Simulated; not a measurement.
# NaI: crystal structure

NaI (space group P4/nmm, No. 129), with a = 5.573 Å and c = 4.372 Å. The picture shows the structure after relaxing cell and atoms with PBEsol.

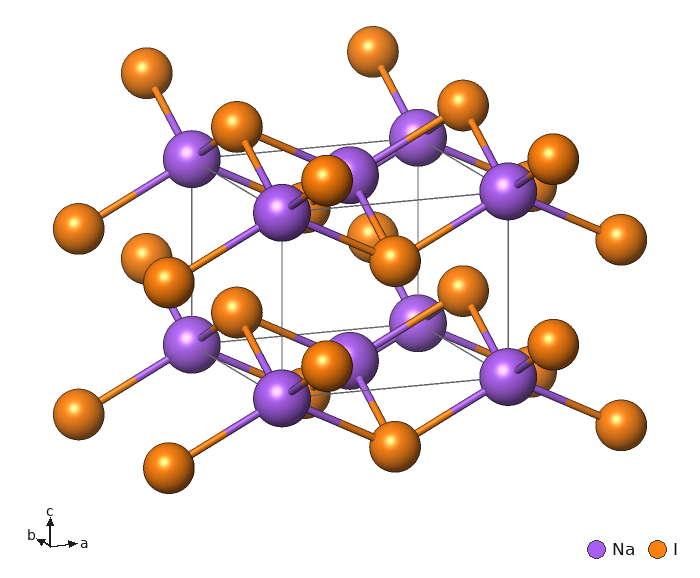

Thin lines mark the conventional cell. Atoms beyond the cell are drawn where they complete the neighbours of those inside.

Each Na has four I neighbours, 3.11 Å away. Each I is bound to four Na. The bonds drawn link the atoms into layers; none run from one layer to the next.

The conventional cell holds 2 formula units in 135.8 Å³, which makes a density of 3.67 g/cm³. The structure was constructed for the calculation and doesn't come from an experiment.

Measured cost: 2.7 s on 4 threads of Intel Xeon Platinum 8375C at 2.90GHz (Ice Lake), shared host (cell relaxation, PBEsol, NaI, 4 atoms, k-mesh 4×4×6, cutoff 420 eV).
